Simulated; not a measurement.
# What other settings do to the phonons of VSe2 monolayer (2H)

Aim: a phonon run on VSe2 monolayer (2H) at the usual settings, then tests of other inputs against it.

Calculated with an electronic-structure code; DFT LDA, scalar-relativistic, plane waves, PAW.

### 1. The structure

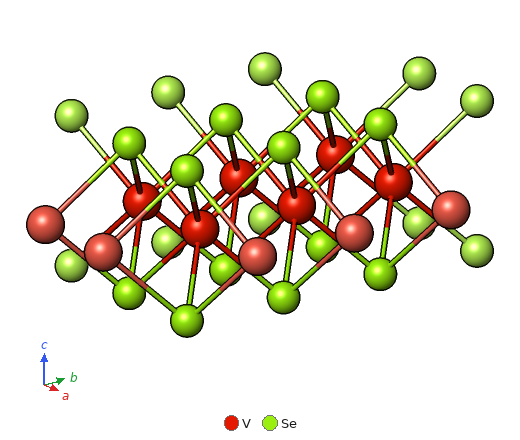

The cell as given, slightly off an axis (vanadium red, selenium green). 2×3×1 cells are drawn. Some periodic images of atoms are drawn too.

The cell holds 3 atoms: 1 V and 2 Se. Cell: a = 3.230 Å, b = 3.230 Å, c = 30.460 Å, α = 90.0°, β = 90.0°, γ = 120.0°. Vacuum lies along c.

### 2. Modes at Γ

The cell comes from relaxations at this level that are not shown. The zone centre comes first: it holds the modes that light can see, as far as symmetry allows. No field response is asked, since the mesh shows no gap.

File input.yaml:

```yaml
crystal:
  lattice:
    - [3.2304968808, 0.0, 0.0]
    - [-1.6152484404, 2.7976923656, 0.0]
    - [0.0, 0.0, 30.46]
  atoms:
    - { symbol: V, position: [0.3333333333, 0.6666666667, 0.3282994091], spin: 0.52 }
    - { symbol: Se, position: [0.6666666667, 0.3333333333, 0.3801739302] }
    - { symbol: Se, position: [0.6666666667, 0.3333333333, 0.276424888] }
  periodic: [true, true, false]
kpoints:
  mp_grid: { grid: [18, 18, 1] }
hamiltonian:
  xc: lda
scf:
  occupations: { method: gaussian, width: 0.15 }
output:
  eigenvalues: true
  populations: true
magnetization:
  spin_polarized: true
phonons:
  method: dfpt
```

The run is started by

```bash
> dft run input.yaml --threads 8 --pin off --max-ram 14336MiB --backend cpu --events-out ev --progress --plain --runs-dir out
```

Numbers of over 12 decimals in the logs are rounded to 6 here.

The log of the run:

```text
Warning: crystal.symmetry: narrowed to the stabiliser of the run's FFT grids — unitary ops 12 → 6. A phonons.method: dfpt run fills in the rows of the dynamical matrix that it does not solve by its symmetry operations, which is exact only for operations that map its FFT grids onto themselves: filled in by any other, the frequencies could depend on the order in which like atoms are typed, or, by more than the grids' own error, on where the crystal sits among the grids' points. Excluded: 6 operations. The run can therefore solve more perturbations, solve them on more k-points, or both, and cost more. [rest of the remark cut]
Engine: dft, x86_64-unknown-linux-gnu
Pseudopotentials: kind: paw
Pseudopotential: V, paw, valence charge 13, recommended cutoff 420 eV (normal), V.paw
Pseudopotential: Se, paw, valence charge 16, recommended cutoff 420 eV (normal), Se.paw
Functional definition: SPW92
  exchange = slater_x
  correlation = pw_c
Crystal: 3 atoms, lattice volume = 275.296 Å³
Basis set: ecut = 420 eV, 5501 PW (Γ), exchange–correlation on 48×48×432 points (8 copies of the dense FFT grid, shifted against one another)
Bands: 28, of which v1, the nominal top of the filled ones, is band 23 counted from 1 (22 counted from 0)
Symmetry: 12 space group operations
Space group: P-6m2 (ITA 187), of the structure as read, at distance tolerance 6.5e-5 Å
Magnetic group: BNS 187.209 (UNI 1439), of the structure as read, at distance tolerance 6.5e-5 Å
k-points: 37 of 324 (time reversal used)
Non-local potential: V, projectors of the file, l = 0: 3, l = 1: 2, l = 2: 3, l = 3: 1
Non-local potential: Se, projectors of the file, l = 0: 2, l = 1: 2, l = 2: 3, l = 3: 1
PAW form: soft (Blöchl's): semilocal exchange-correlation on the pseudo side does not see the compensation charge
PAW frozen core: V, regenerated for the run's functional, and the local potential with it (the file was generated under x = pbe(κ = 0.804, μ = 0.219515), c = pbe(β = 0.066725))
PAW frozen core: Se, regenerated for the run's functional, and the local potential with it (the file was generated under x = pbe(κ = 0.804, μ = 0.219515), c = pbe(β = 0.066725))
PAW one-centre angular grid: V, 590 points (default); XC on 64 Gauss nodes
PAW one-centre angular grid: Se, 590 points (default); XC on 64 Gauss nodes
Initial density: superposition of atomic densities (neutral atoms: chi_scale 0, normalization atom)
Starting moments: Σ|m| = 0.52 μB on 1 of 3 sites
Initial wavefunctions: pseudopotential atomic-orbital guess
Functional: x = slater, c = lda
SCF 1 converged in 14 iterations: F = -13629.006192 eV  dr2 = 2.16e-11
  greatest PAW one-centre occupation: 1.000 electrons in one spin orbital (limit 2), on the Se atom at site 2 (counted from 0), in its partial waves of l = 2
a single point of the input's cell can leave the moments in the input for a lower state (scf.lower_state_search): this run first made a single point of its cell. This run's own SCFs start from the density of the state that the single point found, with the moments in the input. The single point stayed on the moments in the input.
k-points: 91 of 324 (irreducible under 2 space group operations, time reversal used)
Initial density: read from a saved state, or passed on in memory by an earlier SCF of this step, an earlier step, the calling program or the single point that the run made first
Starting moments: Σ|m| = 0.52 μB on 1 of 3 sites; this step starts from the density that it was given
iter 1 solved again at ethr=2.26e-7 eV; its pass at ethr=3.10e-3 eV (dr2=1.02e-4 eV) is discarded
SCF iter   1: F=—  HF=-13629.006196 eV  |F-HF|=—  |Δ(HF+E_count)|=         —  Δρ=1.05e-6 (↑1.05e-6 ↓9.92e-7)  dr2=7.22e-9  dr2_m=1.35e-11  M=0.578 μB ∫|m|=0.639 μB  β_m=0.65  ethr=2.26e-7  ⟨swp⟩=6.2  Hψ=51557  notcnv=0
eigensolver tolerance schedule: the retry pair's looser diagonalisation over-reported the residual by 14082.49 of it (diagonalisation noise at an unbounded share of the residual, at the tolerance the schedule requests for it); recorded, not acted on — ethr = c·dr2/N_el stays at c = 1.0e-1
preconditioner: auto → LDOS  [metal: Δε(μ)=0.023 eV  Ē_g=7.885 eV  σ=0.150 eV  W_gap=0.09  n_scr=16 (ndim 8)  ℏωp=9.2 eV  f_vac=0.772  D(μ)=2.53/eV (n_scr^D=12)]
spin=Collinear: LDOS preconditioning applied to the charge; magnetization (m = ρ↑ − ρ↓) channel mixes plain (no charge-response kernel on spin).
SCF iter   2: F=—  HF=-13629.006192 eV  |F-HF|=—  |Δ(HF+E_count)|=   3.51e-6  Δρ=1.57e-6 (↑1.57e-6 ↓7.79e-7)  dr2=1.11e-8  dr2_m=7.10e-10  M=0.578 μB ∫|m|=0.639 μB  β_m=0.30  ethr=1.60e-11  ⟨swp⟩=5.9  Hψ=17690  notcnv=0
SCF iter   3: F=—  HF=-13629.006192 eV  |F-HF|=—  |Δ(HF+E_count)|=   1.11e-9  Δρ=6.40e-7 (↑6.40e-7 ↓3.79e-7)  dr2=1.94e-9  dr2_m=7.26e-11  M=0.578 μB ∫|m|=0.639 μB  β_m=0.65  ethr=1.60e-11  ⟨swp⟩=2.4  Hψ=7571  notcnv=0
SCF iter   4: F=—  HF=-13629.006192 eV  |F-HF|=—  |Δ(HF+E_count)|=   1.16e-9  Δρ=2.69e-7 (↑2.69e-7 ↓1.70e-7)  dr2=3.41e-10  dr2_m=1.14e-11  M=0.578 μB ∫|m|=0.639 μB  β_m=0.82  ethr=4.32e-12  ⟨swp⟩=3.1  Hψ=10090  notcnv=0
SCF iter   5: F=—  HF=-13629.006192 eV  |F-HF|=—  |Δ(HF+E_count)|=  6.37e-11  Δρ=1.28e-7 (↑1.28e-7 ↓9.50e-8)  dr2=8.58e-11  dr2_m=1.16e-12  M=0.578 μB ∫|m|=0.639 μB  β_m=0.73  ethr=1.00e-12  ⟨swp⟩=2.0  Hψ=6350  notcnv=0
SCF iter   6: F=—  HF=-13629.006192 eV  |F-HF|=—  |Δ(HF+E_count)|=  1.82e-12  Δρ=4.70e-8 (↑4.70e-8 ↓4.32e-8)  dr2=1.31e-11  dr2_m=4.14e-14  M=0.578 μB ∫|m|=0.639 μB  β_m=0.50  ethr=1.00e-12  ⟨swp⟩=1.9  Hψ=5892  notcnv=0
SCF iter   7: F=—  HF=-13629.006192 eV  |F-HF|=—  |Δ(HF+E_count)|=  9.09e-12  Δρ=5.85e-8 (↑5.85e-8 ↓5.12e-8)  dr2=2.04e-11  dr2_m=7.43e-14  M=0.578 μB ∫|m|=0.639 μB  β_m=0.27  ethr=1.00e-12  ⟨swp⟩=12.3  Hψ=28586  notcnv=0
SCF iter   8: F=—  HF=-13629.006192 eV  |F-HF|=—  |Δ(HF+E_count)|=  7.28e-11  Δρ=4.61e-8 (↑4.61e-8 ↓3.99e-8)  dr2=1.36e-11  dr2_m=4.22e-14  M=0.578 μB ∫|m|=0.639 μB  β_m=0.20  ethr=1.00e-12  ⟨swp⟩=1.0  Hψ=5096  notcnv=0
SCF iter   9: F=-13629.006192 eV  HF=-13629.006192 eV  |F-HF|=7.82e-11  |Δ(HF+E_count)|=  3.64e-12  Δρ=2.77e-8 (↑2.77e-8 ↓2.47e-8)  dr2=5.40e-12  dr2_m=1.25e-14  M=0.578 μB ∫|m|=0.639 μB  ethr=1.00e-12  ⟨swp⟩=6.1  Hψ=20717  notcnv=0
SCF 2 converged in 9 iterations: F = -13629.006192 eV  dr2 = 5.40e-12
DFPT response loops at Γ: preconditioner auto → none (partly filled bands, converged f_vac=0.772); β = 0.30; Broyden in place of MSR1
SCF converged after 9 iterations
Magnetization: 0.5779 μB (22.7889 up, 22.2111 down)
Absolute magnetization: 0.6385 μB (∫|ρ↑−ρ↓|, with the PAW one-centre terms)
Spin contamination: 0.0061 ħ² per cell (⟨S²⟩ above its minimum at these occupations)
Per-site moments (μB) at R_I (Å): [(0.473665, 1.008342), (-0.00665271, 1.008342), (-0.00665271, 1.008342)]
Free energy (F): -13629.006192 eV
Harris-Foulkes:  -13629.006192 eV  (|F-HF|=7.82e-11)
Internal energy: -13628.977676 eV  (E = F + TS)
E sigma→0 (E₀):  -13628.991934 eV
Entropy (-TS):   -0.028517 eV (-9.506 meV/atom)
Fermi energy:    -5.672265 eV
--- Per-component energies (eV) ---
  E_band       = -1639.237213
  E_kinetic    = 577.863871
  E_local      = -126949.364469  (includes V_loc(G=0)·N_el)
  E_nonlocal   = -1219.024513
  E_hartree    = 63043.452046
  E_xc         = -338.147696
  E_vxc        = -363.949054  (∫ρ·V_xc dr)
  E_paw        = -4715.575664  (= ΣΔE_a)
  E_vpaw       = 228.333764  (= ΣTr[D̂ρ^β])
  E_aug_tail   = -0.000967  (compensation charges beyond the density's cutoff)
  E_ewald      = 55967.038843
  E_core_change = 4.780874  (= ΣΔE_core)
  E_smearing   = -0.028517  (= −TS)
  E_closure    = -0.000000  (closes the sum)
  Σ components = -13629.006192   (vs F -13629.006192, Δ=0.00e0)
--- Band table (eV; the first three rows and the last of 182) ---
  k-point 0 ↑: bands = [... 19 lower, -7.2257, -6.2822, -6.2822, -5.5766, -2.6312, -2.6312, -2.4760, -2.4760, ... 1 higher]
  k-point 1 ↑: bands = [... 19 lower, -7.1978, -6.3442, -6.2857, -5.5855, -2.8157, -2.7114, -2.5958, -2.5565, ... 1 higher]
  k-point 2 ↑: bands = [... 19 lower, -7.1166, -6.5130, -6.3372, -5.6246, -3.1959, -3.1917, -2.7738, -2.5045, ... 1 higher]
  k-point 90 ↓: bands = [... 19 lower, -8.3826, -8.3217, -6.8198, -5.3579, -3.7270, -3.4865, -3.0914, -1.9241, ... 1 higher]
--- Phonons (Γ-DFPT): 6 representative perturbations + reference, on 91 of 324 k-points (Σ response iterations 21) ---
  ASR residual: 5.910e-5 → 0.000e0 eV/Å²; symmetrization residual: 2.241e-5 eV/Å²
  The last average, over the group as it would stand without the narrowing to the FFT grids, took up to 4.061e-6 eV/Å² of the zone centre's force constants
  ASR residual per site (eV/Å²): 5.91e-5 1.11e-5 2.30e-5
  Γ frequencies (cm⁻¹): 0.00 0.00 0.00 125.93 125.93 218.51 294.50 294.50 351.36
  non-analytic LO–TO correction: not included (Born effective charges unavailable; polar crystals: no LO–TO splitting at Γ)
--- Löwdin populations: 3 sites ---
  site symbol       q [e]    m [muB]
     0      V     12.4502     0.6051
     1     Se     16.1711    -0.0194
     2     Se     16.1711    -0.0194
  spilling = 0.004614 (of n_electrons = 45.000000)
```

It took 3.2 min on 8 threads of AMD EPYC 9R45, shared host; peak memory 3.4 GiB; 9.8 min of CPU time.

Numbers from this step:

| Quantity | Value |
| --- | --- |
| magnetization | 0.5779 μB |
| absolute magnetization | 0.6385 μB |
| site moments | 0.4737, -0.006653, -0.006653 μB |
| gap on the k-mesh | 0 eV |
| sum-rule residual before enforcement | 5.91e-5 eV/Å² |
| point group | -6m2 |
| area per atom | 3.013 Å² |
| highest optical mode at the zone centre (no LO-TO term) | 351.4 cm⁻¹ |
| lowest optical zone-centre mode | 125.9 cm⁻¹ |

Patterns of degenerate modes are one choice out of their space. Modes at Γ, with each element's share of the kinetic energy:

| mode | frequency (cm⁻¹) | symmetry | V % | Se % |
| --- | --- | --- | --- | --- |
| 1 | 0.0 | acoustic | 24 | 76 |
| 2 | 0.0 | acoustic | 24 | 76 |
| 3 | 0.0 | acoustic | 24 | 76 |
| 4 | 125.9 | E'' | 0 | 100 |
| 5 | 125.9 | E'' | 0 | 100 |
| 6 | 218.5 | A1' | 0 | 100 |
| 7 | 294.5 | E' | 76 | 24 |
| 8 | 294.5 | E' | 76 | 24 |
| 9 | 351.4 | A2'' | 76 | 24 |

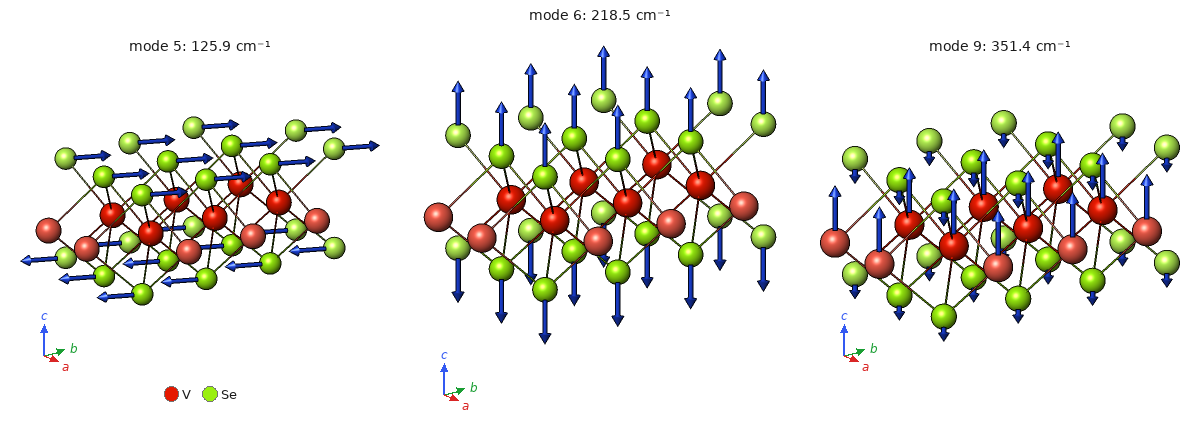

Displacement patterns of modes 5, 6 and 9 at Γ; arrows are exaggerated. 2×3×1 cells are drawn. Some periodic images of atoms are drawn too.

Before it was imposed, the acoustic sum rule was missed by 5.9e-5 eV/Å². Small misses are needed for a sound result but don't prove that mesh and cutoff are converged. The lowest optical mode is real, 126 cm⁻¹.

### 3. Phonons on a q mesh

Stability and thermal properties need the whole zone. Linear response on a 2×2×1 q mesh gives force constants as far as a supercell of that size would.

input.yaml, as its differences from that of step 2:

```diff
@@ -23 +23,10 @@
   method: dfpt
+  qmesh: [2, 2, 1]
+  temperatures: { t_max: 1000, t_step: 50 }
+  qpath:
+    path:
+      - [0.0, 0.0, 0.0]
+      - [0.5, 0.0, 0.0]
+      - [0.33333333, 0.33333333, 0.0]
+      - [0.0, 0.0, 0.0]
+    npoints: 10
```

The log of the run:

```text
[...]
Crystal: 3 atoms, lattice volume = 275.296 Å³
Basis set: ecut = 420 eV, 5501 PW (Γ), exchange–correlation on 48×48×432 points (8 copies of the dense FFT grid, shifted against one another)
Bands: 28, of which v1, the nominal top of the filled ones, is band 23 counted from 1 (22 counted from 0)
Symmetry: 12 space group operations
[...]
k-points: 37 of 324 (time reversal used)
[...]
Starting moments: Σ|m| = 0.52 μB on 1 of 3 sites
[...]
SCF 1 converged in 14 iterations: F = -13629.006192 eV  dr2 = 2.16e-11
[...]
k-points: 37 of 324 (irreducible under 6 space group operations, time reversal used)
[...]
SCF iter   9: F=-13629.006192 eV  HF=-13629.006192 eV  |F-HF|=7.09e-11  |Δ(HF+E_count)|=  1.09e-11  Δρ=2.55e-8 (↑2.55e-8 ↓2.28e-8)  dr2=4.26e-12  dr2_m=1.73e-14  M=0.578 μB ∫|m|=0.639 μB  ethr=1.00e-12  ⟨swp⟩=6.1  Hψ=8365  notcnv=0
SCF 2 converged in 9 iterations: F = -13629.006192 eV  dr2 = 4.26e-12
phonons: the bands overlap, so this run is a metal and interpolates without the dipole-dipole term. If the crystal is really an insulator or semiconductor, its LO-TO splitting is missing
NSCF: frozen V_eff on 37 k-points
WARN: eigensolver did not converge (σ=↑ k=0): 1 band(s) unlocked after 20 sweeps at ethr=1.42e-12 eV (storage-precision floor; scheduled 1.00e-12 eV) (lowest unlocked band 27, counted from 0; max residual 2.58e-3 eV among the unlocked bands, 2.58e-3 eV over every band; other slots of this pass that fall short are told together in one closing line; warning suppressed until the next SCF loop or pass starts)
WARN: eigensolver did not converge in 74 slots of this pass, the one above among them; of largest residual over every band (σ=↑ k=26): 1 band(s) unlocked (lowest unlocked band 27, counted from 0; max residual 2.75e-2 eV among the unlocked bands, 2.75e-2 eV over every band); of lowest unlocked band (σ=↑ k=0): band 27
[...]
DFPT response loops at q = (0, 0, 0) (fractional): preconditioner auto → none (partly filled bands, converged f_vac=0.772); β = 0.30; Broyden in place of MSR1
[...]
SCF converged after 9 iterations
Magnetization: 0.5779 μB (22.7889 up, 22.2111 down)
Absolute magnetization: 0.6385 μB (∫|ρ↑−ρ↓|, with the PAW one-centre terms)
[...]
Per-site moments (μB) at R_I (Å): [(0.473665, 1.008342), (-0.0066527, 1.008342), (-0.0066527, 1.008342)]
Free energy (F): -13629.006192 eV
[...]
Internal energy: -13628.977676 eV  (E = F + TS)
E sigma→0 (E₀):  -13628.991934 eV
Entropy (-TS):   -0.028517 eV (-9.506 meV/atom)
Fermi energy:    -5.672265 eV
[...]
--- Band table (eV; the first three rows and the last of 74) ---
  k-point 0 ↑: bands = [... 19 lower, -7.2257, -6.2822, -6.2822, -5.5766, -2.6312, -2.6312, -2.4760, -2.4760, ... 1 higher]
  k-point 1 ↑: bands = [... 19 lower, -7.1978, -6.3442, -6.2857, -5.5855, -2.8157, -2.7114, -2.5958, -2.5565, ... 1 higher]
  k-point 2 ↑: bands = [... 19 lower, -7.1166, -6.5130, -6.3372, -5.6246, -3.1959, -3.1917, -2.7738, -2.5045, ... 1 higher]
  k-point 36 ↓: bands = [... 19 lower, -8.7710, -8.7370, -6.9881, -5.0352, -4.0244, -3.1926, -2.9514, -1.7274, ... 1 higher]
--- Phonons (Γ-DFPT): 6 representative perturbations + reference (Σ response iterations 21) ---
  ASR residual: 6.625e-5 → 0.000e0 eV/Å²; symmetrization residual: 7.739e-6 eV/Å²
[...]
ASR residual per site (eV/Å²): 6.63e-5 1.81e-5 3.33e-5
  Γ frequencies (cm⁻¹): 0.00 0.00 0.00 125.93 125.93 218.51 294.50 294.50 351.36
--- Phonons (arbitrary-q DFPT): 2 irreducible q on the 2×2×1 mesh ---
  q = [0.0000, 0.0000, 0.0000] (star 1, of the zone-centre solve; hermiticity 8.85e-7, symmetrization 9.80e-13, taken by the last average 2.00e-7): -0.00 -0.00 -0.00 125.93 125.93 218.51 294.50 294.50 351.36
  q = [0.0000, -0.5000, 0.0000] (star 3, 9 solved perturbations on 91 of 324 k-point pairs; hermiticity 1.67e-6, symmetrization 1.11e-11, taken by the last average 4.15e-7): 114.56 115.80 129.70 152.44 182.84 203.63 251.52 286.61 299.35
  sum rule: each row above includes the acoustic sum rule's correction from the zone centre's row sums; it moved no ω² by more than (0.59 cm⁻¹)²
  mesh force constants: q→R imaginary residual 1.14e-17; ASR residual 6.625e-5 → 0.000e0 eV/Å²; symmetrization residual 8.882e-15 eV/Å²
  interpolated dispersion: 31 rows × 9 modes
  density of states and harmonic sums: on the 22×22×1 q-mesh, interpolated from the force constants of a 2×2×1 supercell (no non-analytic term)
  largest difference from the sums on the solved wave vectors: F 1.76e-1 eV, S 2.40e-4 and C_V 6.41e-5 eV/K
  zero-point energy: 0.104610 eV/cell   skipped modes (ω ≤ 0): 3   left out of the sums: 6.89e-4 of the cell's modes: C_V's classical limit lies that fraction below 3 k_B per atom; for a crystal, a wire or a layer, F and S can be off by more, and a phonons.interpolated_qmesh denser along its periods is the remedy for the sampling
--- Löwdin populations: 3 sites ---
  site symbol       q [e]    m [muB]
     0      V     12.4502     0.6051
     1     Se     16.1711    -0.0194
     2     Se     16.1711    -0.0194
  spilling = 0.004614 (of n_electrons = 45.000000)
```

Run time: 5.9 min. Hardware: 8 threads; peak memory 3.6 GiB.

Numbers from this step:

| Quantity | Value |
| --- | --- |
| sum-rule residual before enforcement | 6.63e-5 eV/Å² |
| lowest frequency on the path | 0 cm⁻¹ |
| highest frequency on the path or at a solved wavevector | 351.4 cm⁻¹ |
| mean frequency | 187.6 cm⁻¹ |
| lowest mode on the q mesh (acoustic modes at Γ apart) | 114.6 cm⁻¹ |
| edges of the widest gap between branches, on path and mesh | 218.5, 251.5 cm⁻¹ |

Frequencies (cm⁻¹) solved at each irreducible wavevector; negative means imaginary. Frequencies by wavevector, by row:

| q in reciprocal lattice units | star | mode 1 | mode 2 | mode 3 | mode 4 | mode 5 | mode 6 | mode 7 | mode 8 | mode 9 |
| --- | --- | --- | --- | --- | --- | --- | --- | --- | --- | --- |
| 0 0 0 | 1 | 0 | 0 | 0 | 125.9 | 125.9 | 218.5 | 294.5 | 294.5 | 351.4 |
| 0 -0.5 0 | 3 | 114.6 | 115.8 | 129.7 | 152.4 | 182.8 | 203.6 | 251.5 | 286.6 | 299.4 |

Symmetry leaves 2 wavevectors to solve. The lowest mode among them, the acoustic zeros apart, lies at q = (0, -0.5, 0) and is real, 115 cm⁻¹.

(Part 1 of 2 ends here.)

[Logs are printed without paths, hosts, clocks, repeated set-up lines and the standing remarks that a program may print on its own settings, such as how far it seeks lower states.]

[Hosts, paths, dates, database ids (printed as entryN), source tags and the programs' standing remarks are cut or masked in the printed files.]
